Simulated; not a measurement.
**Trajectory cell Cs8Pb8Cl24 of perovskite CsPbCl3, uniform strain +0.6 %**

What structure does this heating schedule leave, and what gap remains? Levels: PBEsol, PBE and HSE06.

Program: an electronic-structure code, PAW, plane waves. These are calculated values, not measurements.

### 1 The starting cell

40 atoms (8 Cs, 8 Pb, 24 Cl); a = 11.302 Å, b = 11.302 Å, c = 11.302 Å, α = 90.00°, β = 90.00°, γ = 90.00°. All atoms were shaken off their sites by about 0.02 Å along each axis.

Plan of the steps: (2) PBEsol dynamics at the Γ point alone, on 1 × NVIDIA H100 80GB HBM3 with 2 threads of AMD EPYC 7R13; (3) PBE single point at the Γ point alone, on 2 threads of AMD EPYC 7R13; (4) HSE06 single point at the Γ point alone, on 1 × NVIDIA H100 80GB HBM3 with 2 threads of AMD EPYC 7R13.

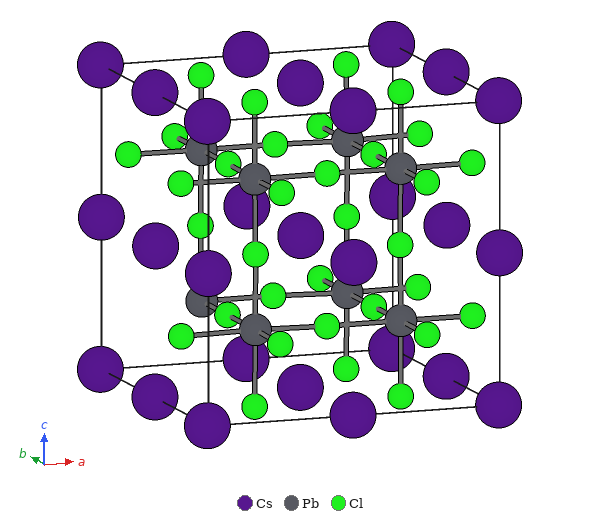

Start, viewed slightly off an axis; caesium purple, lead dark grey, chlorine green. Atoms on faces are repeated.

### 2 Langevin dynamics

Contents of in.yaml:

```yaml
accuracy: low
crystal:
  lattice:
    - [11.301744, 0.000000, 0.000000]
    - [0.000000, 11.301744, 0.000000]
    - [0.000000, 0.000000, 11.301744]
  atoms:
    - { symbol: Cs, position: [0.997567, 0.003455, 0.000058] }
    - { symbol: Cs, position: [0.999697, 0.000124, 0.500441] }
    - { symbol: Cs, position: [0.999963, 0.500211, 0.002305] }
    - { symbol: Cs, position: [0.001066, 0.496749, 0.499124] }
    - { symbol: Cs, position: [0.496079, 0.998712, 0.001849] }
    - { symbol: Cs, position: [0.499906, 0.001691, 0.502709] }
    - { symbol: Cs, position: [0.499354, 0.500238, 0.999872] }
    - { symbol: Cs, position: [0.499709, 0.497428, 0.499177] }
    - { symbol: Pb, position: [0.252490, 0.248186, 0.252751] }
    - { symbol: Pb, position: [0.252170, 0.253372, 0.746426] }
    - { symbol: Pb, position: [0.252667, 0.749867, 0.253540] }
    - { symbol: Pb, position: [0.250383, 0.749058, 0.751271] }
    - { symbol: Pb, position: [0.751744, 0.247916, 0.248750] }
    - { symbol: Pb, position: [0.751685, 0.249290, 0.748230] }
    - { symbol: Pb, position: [0.751042, 0.748828, 0.247848] }
    - { symbol: Pb, position: [0.751790, 0.746935, 0.747242] }
    - { symbol: Cl, position: [0.250287, 0.249757, 0.000298] }
    - { symbol: Cl, position: [0.253001, 0.248643, 0.500308] }
    - { symbol: Cl, position: [0.249972, 0.749798, 0.995771] }
    - { symbol: Cl, position: [0.248526, 0.751110, 0.502111] }
    - { symbol: Cl, position: [0.750283, 0.245685, 0.000749] }
    - { symbol: Cl, position: [0.749107, 0.247929, 0.497662] }
    - { symbol: Cl, position: [0.747692, 0.749106, 0.997679] }
    - { symbol: Cl, position: [0.750298, 0.749914, 0.497922] }
    - { symbol: Cl, position: [0.997852, 0.248311, 0.248266] }
    - { symbol: Cl, position: [0.997392, 0.250785, 0.749835] }
    - { symbol: Cl, position: [0.994787, 0.751058, 0.248982] }
    - { symbol: Cl, position: [0.001071, 0.750932, 0.752316] }
    - { symbol: Cl, position: [0.497841, 0.249023, 0.247887] }
    - { symbol: Cl, position: [0.498908, 0.249908, 0.749057] }
    - { symbol: Cl, position: [0.497949, 0.751908, 0.254369] }
    - { symbol: Cl, position: [0.503419, 0.749170, 0.751835] }
    - { symbol: Cl, position: [0.247677, 0.003969, 0.250860] }
    - { symbol: Cl, position: [0.251316, 0.999958, 0.748683] }
    - { symbol: Cl, position: [0.249587, 0.501685, 0.254534] }
    - { symbol: Cl, position: [0.251358, 0.500025, 0.750603] }
    - { symbol: Cl, position: [0.750473, 0.999310, 0.248459] }
    - { symbol: Cl, position: [0.749725, 0.000589, 0.749586] }
    - { symbol: Cl, position: [0.751957, 0.500823, 0.247543] }
    - { symbol: Cl, position: [0.750099, 0.498353, 0.748886] }
kpoints:
  mp_grid: { grid: [1, 1, 1] }
hamiltonian:
  xc: pbesol
scf:
  occupations: { method: fermi_dirac, width: 0.1 }
md:
  ensemble: nvt_langevin
  timestep: 2.5
  n_steps: 240
  temperature: 1200
  temperature_schedule: [{ n_steps: 120, end_temperature: 1200 }, { n_steps: 120, end_temperature: 1200 }]
  friction: 0.02
  initial_velocities: maxwell_boltzmann
  seed: 1
```

On the command line:

```sh
$ dft run in.yaml --threads 2 --pin off --max-ram 20900MiB --runs-dir r --events-out ev --progress --plain --backend cuda --devices 0, --max-vram 18GiB
```

The program printed:

```text
Pseudopotentials: kind: paw
Functional definition: PBEsol
  exchange = pbesol_x
  correlation = pbesol_c
Crystal: 40 atoms, lattice volume = 1443.565 Å³
Basis set: ecut = 420 eV, 28257 PW (Γ), exchange–correlation on 160×160×160 points (8 copies of the dense FFT grid, shifted against one another)
Bands: 216, of which v1, the nominal top of the filled ones, is band 176 counted from 1 (175 counted from 0)
Symmetry: 1 space group operations
k-points: 1
Non-local potential: Cs, projectors of the file, l = 0: 3, l = 1: 2, l = 2: 2, l = 3: 2
Non-local potential: Pb, projectors of the file, l = 0: 2, l = 1: 2, l = 2: 2, l = 3: 2
Non-local potential: Cl, projectors of the file, l = 0: 2, l = 1: 2, l = 2: 2
PAW form: soft (Blöchl's): semilocal exchange-correlation on the pseudo side does not see the compensation charge
PAW frozen core: Cs, regenerated for the run's functional, and the local potential with it (the file was generated under x = pbe(κ = 0.804, μ = 0.2195149727645171), c = pbe(β = 0.06672455060314922))
PAW frozen core: Pb, regenerated for the run's functional, and the local potential with it (the file was generated under x = pbe(κ = 0.804, μ = 0.2195149727645171), c = pbe(β = 0.06672455060314922))
PAW frozen core: Cl, regenerated for the run's functional, and the local potential with it (the file was generated under x = pbe(κ = 0.804, μ = 0.2195149727645171), c = pbe(β = 0.06672455060314922))
PAW one-centre angular grid: Cs, 194 points (default); XC on 64 Gauss nodes
PAW one-centre angular grid: Pb, 590 points (default); XC on 64 Gauss nodes
PAW one-centre angular grid: Cl, 110 points (default); XC on 64 Gauss nodes
Initial density: superposition of atomic densities (neutral atoms: chi_scale 0, normalization atom), corrected by the library's trained network
Initial wavefunctions: pseudopotential atomic-orbital guess
Functional: x = pbesol(κ = 0.804, μ = 0.12345679012345678), c = pbesol(β = 0.046)
SCF iter   1: F=—  HF=-164240.417483 eV  |F-HF|=—  |Δ(HF+E_count)|=         —  Δρ=3.02e-3  dr2=7.65e-2  ethr=1.77e-3  ⟨swp⟩=16.0  Hψ=1375  notcnv=0
preconditioner: auto → Resta (q_TF=auto, 2.156 Å⁻¹)  ε∞=2.9  [insulator: Δε(μ)=1.846 eV  Ē_g=12.941 eV  σ=0.100 eV  W_gap=1.00  n_scr=250 (ndim 8)  ℏωp=17.9 eV  f_vac=0.066  D(μ)=0.01/eV (n_scr^D=0)  ε∞_Penn≈2.9]
SCF iter   2: F=—  HF=-164240.400169 eV  |F-HF|=—  |Δ(HF+E_count)|=   1.73e-2  Δρ=1.62e-3  dr2=2.79e-2  ethr=2.17e-5  ⟨swp⟩=2.0  Hψ=309  notcnv=0
[... 4 lines of SCF cycles left out ...]
SCF iter   7: F=—  HF=-164240.394302 eV  |F-HF|=—  |Δ(HF+E_count)|=   6.91e-7  Δρ=3.29e-6  dr2=2.17e-7  ethr=1.20e-9  ⟨swp⟩=2.0  Hψ=365  notcnv=0
SCF iter   8: F=-164240.394302 eV  HF=-164240.394302 eV  |F-HF|=4.92e-9  |Δ(HF+E_count)|=   2.60e-7  Δρ=1.22e-6  dr2=3.21e-8  ethr=1.14e-11  ⟨swp⟩=5.0  Hψ=843  notcnv=0
SCF 1 converged in 8 iterations: F = -164240.394302 eV  dr2 = 3.21e-8
md step     0: t =     0.00 fs  T =  1170.0 K (target 1200.0 K)  F+E_penalty+E_count = -164240.39430211 eV  E_kin = 6.049368 eV  (8 SCF iters)
[... from here on, the SCF cycles and remarks between the steps are left out, and one step in 5 is shown ...]
md step     1: t =     2.50 fs  T =  1147.5 K (target 1200.0 K)  F+E_penalty+E_count = -164240.38398490 eV  E_kin = 5.933003 eV  (7 SCF iters)
md step     4: t =    10.00 fs  T =  1232.3 K (target 1200.0 K)  F+E_penalty+E_count = -164240.26166427 eV  E_kin = 6.371394 eV  (7 SCF iters)
md step     9: t =    22.50 fs  T =  1204.7 K (target 1200.0 K)  F+E_penalty+E_count = -164239.77493804 eV  E_kin = 6.228525 eV  (5 SCF iters)
md step    14: t =    35.00 fs  T =  1123.4 K (target 1200.0 K)  F+E_penalty+E_count = -164239.42121055 eV  E_kin = 5.808403 eV  (6 SCF iters)
md step    19: t =    47.50 fs  T =  1365.1 K (target 1200.0 K)  F+E_penalty+E_count = -164239.81559161 eV  E_kin = 7.058162 eV  (6 SCF iters)
md step    24: t =    60.00 fs  T =  1294.8 K (target 1200.0 K)  F+E_penalty+E_count = -164240.05496274 eV  E_kin = 6.694743 eV  (6 SCF iters)
md step    29: t =    72.50 fs  T =  1313.3 K (target 1200.0 K)  F+E_penalty+E_count = -164239.77302332 eV  E_kin = 6.790110 eV  (6 SCF iters)
md step    34: t =    85.00 fs  T =  1124.9 K (target 1200.0 K)  F+E_penalty+E_count = -164239.44633714 eV  E_kin = 5.815982 eV  (5 SCF iters)
md step    39: t =    97.50 fs  T =   899.5 K (target 1200.0 K)  F+E_penalty+E_count = -164239.00593221 eV  E_kin = 4.650975 eV  (6 SCF iters)
md step    44: t =   110.00 fs  T =   936.8 K (target 1200.0 K)  F+E_penalty+E_count = -164238.88963741 eV  E_kin = 4.843425 eV  (6 SCF iters)
md step    49: t =   122.50 fs  T =   939.8 K (target 1200.0 K)  F+E_penalty+E_count = -164238.97675666 eV  E_kin = 4.859009 eV  (6 SCF iters)
md step    54: t =   135.00 fs  T =  1054.6 K (target 1200.0 K)  F+E_penalty+E_count = -164239.09570591 eV  E_kin = 5.452780 eV  (6 SCF iters)
md step    59: t =   147.50 fs  T =   848.4 K (target 1200.0 K)  F+E_penalty+E_count = -164239.15045518 eV  E_kin = 4.386620 eV  (6 SCF iters)
md step    64: t =   160.00 fs  T =   950.1 K (target 1200.0 K)  F+E_penalty+E_count = -164239.35024113 eV  E_kin = 4.912198 eV  (6 SCF iters)
md step    69: t =   172.50 fs  T =   976.0 K (target 1200.0 K)  F+E_penalty+E_count = -164239.40593823 eV  E_kin = 5.046295 eV  (6 SCF iters)
md step    74: t =   185.00 fs  T =  1094.7 K (target 1200.0 K)  F+E_penalty+E_count = -164239.29353749 eV  E_kin = 5.660234 eV  (6 SCF iters)
md step    79: t =   197.50 fs  T =  1295.3 K (target 1200.0 K)  F+E_penalty+E_count = -164239.14446584 eV  E_kin = 6.697034 eV  (6 SCF iters)
md step    84: t =   210.00 fs  T =  1299.1 K (target 1200.0 K)  F+E_penalty+E_count = -164239.03454424 eV  E_kin = 6.716931 eV  (6 SCF iters)
md step    89: t =   222.50 fs  T =  1117.6 K (target 1200.0 K)  F+E_penalty+E_count = -164239.02716728 eV  E_kin = 5.778694 eV  (6 SCF iters)
md step    94: t =   235.00 fs  T =   791.6 K (target 1200.0 K)  F+E_penalty+E_count = -164239.26414860 eV  E_kin = 4.093033 eV  (6 SCF iters)
md step    99: t =   247.50 fs  T =   933.6 K (target 1200.0 K)  F+E_penalty+E_count = -164239.57969887 eV  E_kin = 4.826971 eV  (6 SCF iters)
md step   104: t =   260.00 fs  T =  1005.7 K (target 1200.0 K)  F+E_penalty+E_count = -164239.70805413 eV  E_kin = 5.199938 eV  (5 SCF iters)
md step   109: t =   272.50 fs  T =  1035.2 K (target 1200.0 K)  F+E_penalty+E_count = -164239.68780400 eV  E_kin = 5.352356 eV  (6 SCF iters)
md step   114: t =   285.00 fs  T =  1101.6 K (target 1200.0 K)  F+E_penalty+E_count = -164239.63296335 eV  E_kin = 5.695476 eV  (6 SCF iters)
md step   119: t =   297.50 fs  T =  1035.7 K (target 1200.0 K)  F+E_penalty+E_count = -164239.52163558 eV  E_kin = 5.354849 eV  (5 SCF iters)
md step   124: t =   310.00 fs  T =   946.3 K (target 1200.0 K)  F+E_penalty+E_count = -164239.51633502 eV  E_kin = 4.892778 eV  (6 SCF iters)
md step   129: t =   322.50 fs  T =   990.6 K (target 1200.0 K)  F+E_penalty+E_count = -164239.40572283 eV  E_kin = 5.121629 eV  (6 SCF iters)
md step   134: t =   335.00 fs  T =   942.9 K (target 1200.0 K)  F+E_penalty+E_count = -164239.07315138 eV  E_kin = 4.875042 eV  (6 SCF iters)
md step   139: t =   347.50 fs  T =   786.4 K (target 1200.0 K)  F+E_penalty+E_count = -164238.75456002 eV  E_kin = 4.065835 eV  (6 SCF iters)
md step   144: t =   360.00 fs  T =  1068.5 K (target 1200.0 K)  F+E_penalty+E_count = -164238.87571642 eV  E_kin = 5.524595 eV  (6 SCF iters)
md step   149: t =   372.50 fs  T =  1173.3 K (target 1200.0 K)  F+E_penalty+E_count = -164238.97251072 eV  E_kin = 6.066629 eV  (6 SCF iters)
md step   154: t =   385.00 fs  T =  1216.4 K (target 1200.0 K)  F+E_penalty+E_count = -164238.52580459 eV  E_kin = 6.289076 eV  (6 SCF iters)
md step   159: t =   397.50 fs  T =  1044.6 K (target 1200.0 K)  F+E_penalty+E_count = -164237.97813202 eV  E_kin = 5.401124 eV  (6 SCF iters)
md step   164: t =   410.00 fs  T =  1168.9 K (target 1200.0 K)  F+E_penalty+E_count = -164237.71496170 eV  E_kin = 6.043922 eV  (6 SCF iters)
md step   169: t =   422.50 fs  T =  1173.9 K (target 1200.0 K)  F+E_penalty+E_count = -164237.80301424 eV  E_kin = 6.069387 eV  (6 SCF iters)
md step   174: t =   435.00 fs  T =  1063.7 K (target 1200.0 K)  F+E_penalty+E_count = -164237.84586371 eV  E_kin = 5.499827 eV  (6 SCF iters)
md step   179: t =   447.50 fs  T =  1245.9 K (target 1200.0 K)  F+E_penalty+E_count = -164237.92044943 eV  E_kin = 6.441621 eV  (6 SCF iters)
md step   184: t =   460.00 fs  T =  1188.9 K (target 1200.0 K)  F+E_penalty+E_count = -164237.94788844 eV  E_kin = 6.146948 eV  (6 SCF iters)
md step   189: t =   472.50 fs  T =  1262.1 K (target 1200.0 K)  F+E_penalty+E_count = -164238.16912263 eV  E_kin = 6.525447 eV  (6 SCF iters)
md step   194: t =   485.00 fs  T =  1214.0 K (target 1200.0 K)  F+E_penalty+E_count = -164238.04790411 eV  E_kin = 6.276836 eV  (6 SCF iters)
md step   199: t =   497.50 fs  T =  1205.4 K (target 1200.0 K)  F+E_penalty+E_count = -164237.92759949 eV  E_kin = 6.232178 eV  (6 SCF iters)
md step   204: t =   510.00 fs  T =  1171.9 K (target 1200.0 K)  F+E_penalty+E_count = -164238.03816573 eV  E_kin = 6.059165 eV  (6 SCF iters)
md step   209: t =   522.50 fs  T =  1165.4 K (target 1200.0 K)  F+E_penalty+E_count = -164238.09083886 eV  E_kin = 6.025660 eV  (6 SCF iters)
md step   214: t =   535.00 fs  T =  1063.9 K (target 1200.0 K)  F+E_penalty+E_count = -164238.11511904 eV  E_kin = 5.500860 eV  (6 SCF iters)
md step   219: t =   547.50 fs  T =   988.9 K (target 1200.0 K)  F+E_penalty+E_count = -164238.13910129 eV  E_kin = 5.112933 eV  (6 SCF iters)
md step   224: t =   560.00 fs  T =  1188.5 K (target 1200.0 K)  F+E_penalty+E_count = -164238.27886264 eV  E_kin = 6.144919 eV  (5 SCF iters)
md step   229: t =   572.50 fs  T =  1221.2 K (target 1200.0 K)  F+E_penalty+E_count = -164238.48791389 eV  E_kin = 6.314081 eV  (6 SCF iters)
md step   234: t =   585.00 fs  T =  1388.4 K (target 1200.0 K)  F+E_penalty+E_count = -164238.42198662 eV  E_kin = 7.178579 eV  (6 SCF iters)
md step   239: t =   597.50 fs  T =  1263.0 K (target 1200.0 K)  F+E_penalty+E_count = -164237.86947476 eV  E_kin = 6.530388 eV  (6 SCF iters)
md step   240: t =   600.00 fs  T =  1264.8 K (target 1200.0 K)  F+E_penalty+E_count = -164237.79823730 eV  E_kin = 6.539446 eV  (7 SCF iters)
SCF converged after 7 iterations
Free energy (F): -164237.798237 eV
Harris-Foulkes:  -164237.798237 eV  (|F-HF|=2.50e-8)
Internal energy: -164237.798221 eV  (E = F + TS)
E sigma→0 (E₀):  -164237.798229 eV
Entropy (-TS):   -0.000016 eV (-0.000 meV/atom)
Fermi energy:    4.035629 eV
--- Per-component energies (eV) ---
  E_band       = -1976.267415
  E_kinetic    = 7294.094021
  E_local      = -21523.279648  (includes V_loc(G=0)·N_el)
  E_nonlocal   = 3762.591832
  E_hartree    = 8111.755875
  E_xc         = -5681.656698
  E_vxc        = -4986.772686  (∫ρ·V_xc dr)
  E_paw        = -137290.182931  (= ΣΔE_a)
  E_vpaw       = -2746.415100  (= ΣTr[D̂ρ^β])
  E_aug_tail   = 0.002605  (compensation charges beyond the density's cutoff)
  E_ewald      = -18914.655860
  E_core_change = 3.532584  (= ΣΔE_core)
  E_smearing   = -0.000016  (= −TS)
  E_closure    = 0.000000  (closes the sum)
  Σ components = -164237.798237   (vs F -164237.798237, Δ=0.00e0)
--- Forces (eV/Å), atoms counted from 1 ---
  atom   1  Cs     0.20187038    -0.20625437    -0.55507114
  atom   2  Cs    -0.67738185    -0.02828611     0.60486566
[... 6 atoms left out ...]
  atom   9  Pb    -2.67717046     1.63486522    -0.16667520
[... 1 atom left out ...]
  atom  11  Pb    -0.85106063    -0.86264332    -0.55624403
[... 3 atoms left out ...]
  atom  15  Pb     1.81413881     0.16709279    -0.50123575
[... 1 atom left out ...]
  atom  17  Cl     0.38384076     0.96247829    -0.48390189
[... 9 atoms left out ...]
  atom  27  Cl     1.10902762     0.32529747     0.03297148
[... 1 atom left out ...]
  atom  29  Cl     2.00512608    -0.39539148    -0.52227606
[... 1 atom left out ...]
  atom  31  Cl    -1.47079456    -0.49591071     0.08711363
[... 1 atom left out ...]
  atom  33  Cl     0.81370015    -1.45989548     0.59959405
[... 7 atoms left out ...]
  max |Σ_I F_I| component: 3.23e-5 eV/Å
--- MD trajectory: 240 steps, t = 0.0 → 600.0 fs ---
  final state: T = 1264.8 K   F+E_penalty+E_count = -164237.79823730 eV   E_kin = 6.539446 eV
```

Wall time 7.4 min (1 × NVIDIA H100 80GB HBM3 with 2 threads of AMD EPYC 7R13, shared host); peak host memory 1.2 GiB.

Temperature and potential energy along the run:

```csv
step,time (fs),T (K),potential energy change (meV/atom)
0,0,1170,0
15,38,1037,24
30,75,1345,17
45,112,925,38
60,150,902,30
75,188,1110,28
90,225,1058,34
105,262,933,17
120,300,1076,22
135,338,909,35
150,375,1066,37
165,412,1125,67
180,450,1215,62
195,488,1221,60
210,525,1220,58
225,562,1155,52
240,600,1265,65
```

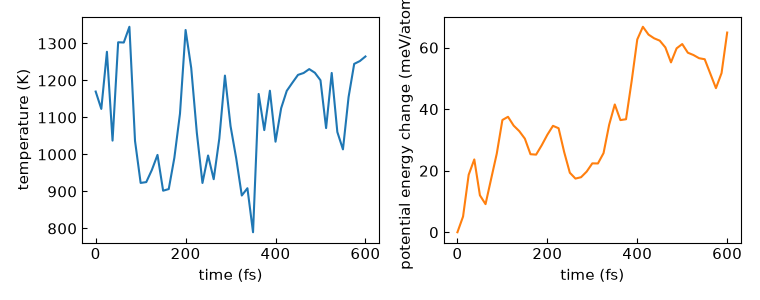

Temperature and potential energy against time.

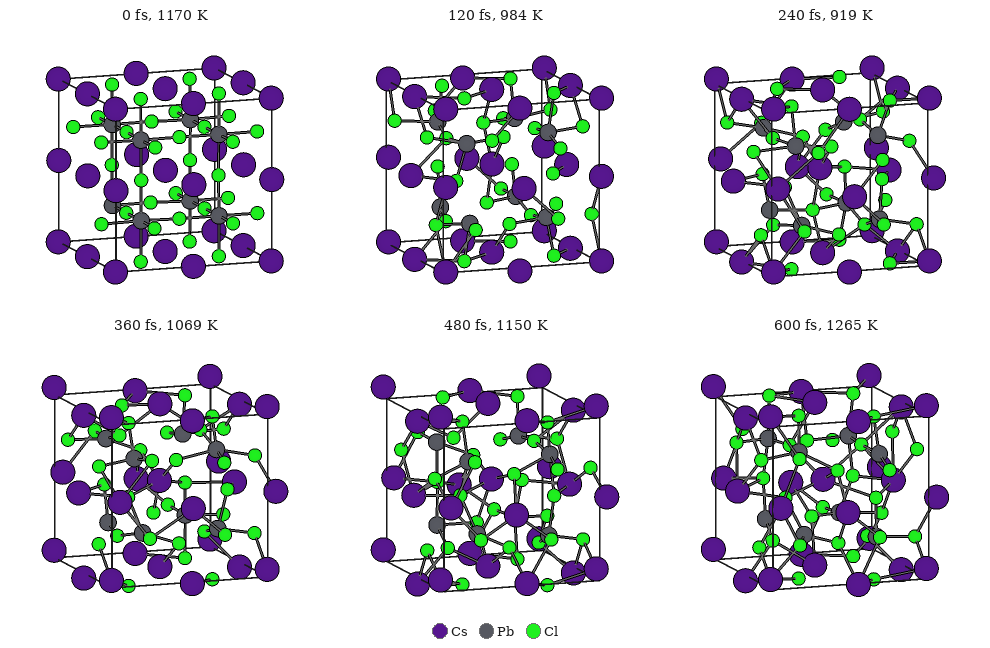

Frames of the run.

Positions (Å) and forces (eV/Å) at step 144, loosely converged:

```xyz
40
Lattice="11.30 0.00 0.00 0.00 11.30 0.00 0.00 0.00 11.30" Properties=species:S:1:pos:R:3:forces:R:3 pbc="T T T"
Cs   11.23   -0.08    0.54   -0.12    0.14   -0.19
Cs   11.96    0.20    5.86   -0.18   -0.23   -0.27
Cs   11.21    5.32   -0.30   -0.04   -0.11    0.25
Cs   -0.25    5.90    5.52    0.51    0.89    0.01
Cs    5.58   10.61    0.05    0.26    0.59   -0.05
Cs    5.67   -0.64    5.24   -0.18    0.11    0.11
Cs    5.49    5.48   11.40    0.23   -0.26    0.07
Cs    5.46    5.50    6.07    0.05    0.26    0.10
Pb    3.29    2.89    3.06   -0.38   -0.31   -0.55
Pb    2.59    2.66    8.31    0.81    0.09    0.70
Pb    2.72    8.18    2.85    0.64    0.72    0.43
Pb    2.64    8.38    8.64   -0.39   -0.32   -1.32
Pb    8.83    3.13    2.94   -0.51   -1.16    0.66
Pb    8.53    2.57    8.56   -0.73    0.25   -0.36
Pb    8.48    8.58    2.90    0.01   -1.67   -0.31
Pb    8.25    8.49    8.56    0.21   -0.41   -0.23
Cl    2.04    2.27   -0.42    0.19    0.33    0.21
Cl    2.57    3.81    5.43    0.03   -0.16    0.32
Cl    3.70    8.12   10.92    0.39    0.41    1.42
Cl    2.38    8.00    5.55    0.08    0.10   -0.40
Cl    8.00    1.94   -0.30    0.19   -0.28    0.63
Cl    9.62    3.39    5.56   -0.99   -0.88   -0.43
Cl    8.39    8.44   11.24   -0.24    0.11   -0.19
Cl    8.10    7.64    5.35    0.48   -0.02    0.96
Cl   11.34    2.71    2.53    0.73   -0.11   -0.30
Cl   11.33    2.62    7.94    0.11    0.07    0.14
Cl   11.30    8.80    2.72    0.13   -0.14    0.18
Cl   -0.30    7.88    8.85   -0.37    0.20   -0.21
Cl    5.84    2.67    2.20   -0.37   -0.02    0.11
Cl    5.71    2.87    7.96    0.07   -0.15   -0.09
Cl    5.73    7.41    3.47   -0.71    0.37   -0.72
Cl    5.24    8.68    7.59    0.29   -0.40    0.36
Cl    2.75   -0.02    3.23    0.14    0.50    0.06
Cl    2.81   11.03    8.68   -0.05    1.16   -0.04
Cl    2.48    5.70    2.40   -0.31   -0.96   -0.34
Cl    2.66    5.77    9.34    0.09   -1.46   -0.27
Cl    8.09   10.99    3.20   -0.16    1.59    0.08
Cl    8.07   -0.22    8.18   -0.01   -0.40   -0.14
Cl    8.73    5.51    2.31    0.13    0.94   -0.42
Cl    8.26    5.03    9.49   -0.04    0.61    0.03
```

How far the atoms ended from their starts, median: Cl 0.80 Å, Cs 0.73 Å, Pb 0.39 Å.

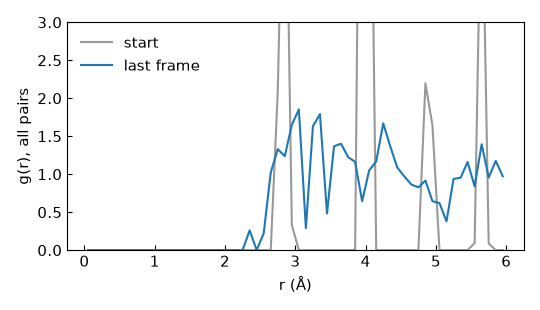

Pair distribution of the start and of the last frame.

(Continued in part 2 of 3.)
